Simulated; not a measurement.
CH$_{3}$NOS

```xyz
7

H     0.9601   -0.0056   -1.6958
O     0.8214   -1.2418    0.4829
C     0.1690   -0.2886    0.1491
S    -1.0851    0.4659    1.1984
N     0.2810    0.3411   -1.0413
H    -0.8684   -0.4094    2.1888
H    -0.2779    1.1384   -1.2819
```

The product side of a reaction path; geometry: PBE0-D4/def2-TZVP.

All numbers below come from an electronic-structure code, RKS PBE0-D4/def2-TZVPP.

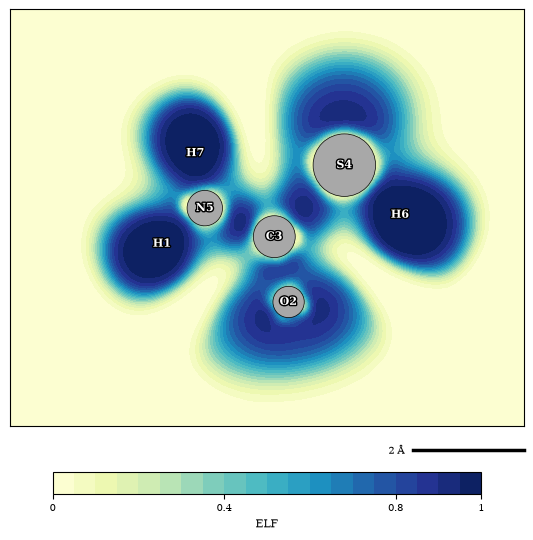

Figure 1. ELF on the molecular plane. Grey discs cover the atomic cores.

What do the fields say about this system?

Atoms in the plane: H, O, C, S and N. C–O (1.20 Å): the ELF peaks at about 0.85 between the atoms; a short, multiple covalent bond. C–N (1.35 Å): the ELF peaks at about 0.90 between the atoms; a covalent bond. C–S (1.80 Å): the ELF peaks at about 0.95 between the atoms: a shared electron pair. N–H (1.00 Å): the ELF climbs to about 1 towards the hydrogen, as it does in any bond to H (a covalent bond by its length). S–H (1.34 Å): the ELF climbs to about 1 towards the hydrogen. The ELF also peaks beside O2 and S4, away from the bonds: lone-pair regions.

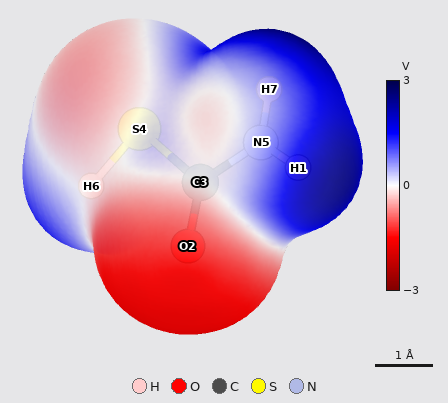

Figure 2. The electrostatic potential painted on the density surface at 0.002 e/bohr³, seen at a tilt; the colour scale runs from red (negative) to blue (positive).

Where is the surface potential most negative and most positive?

The most negative region (about −1.7 V) lies over O2, the most positive (about +2.7 V) over H7. O2 is a likely acceptor of a hydrogen bond.

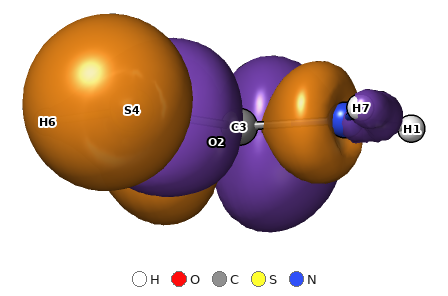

Figure 3. The HOMO−1 at ±0.1 Å⁻³ᐟ² (orange and purple are the two phases), seen from one side.

Describe this orbital and give its energy.

It lies mainly on O2 (about 60 %), S4 (about 25 %) and C3 (about 10 %); it is symmetric in the molecular plane (an in-plane orbital: σ, lone-pair or in-plane π type). Its energy is −7.82 eV.

Cost: the PBE0-D4/def2-TZVPP run behind this (7 atoms in its input) took 2.4 s of wall time on 2 threads of Arm Neoverse V1. The command was `dft run in.yaml --threads 2 --pin off --events-out ev --progress --plain --max-ram 4352MiB`. The host was shared, and the program was a development build.
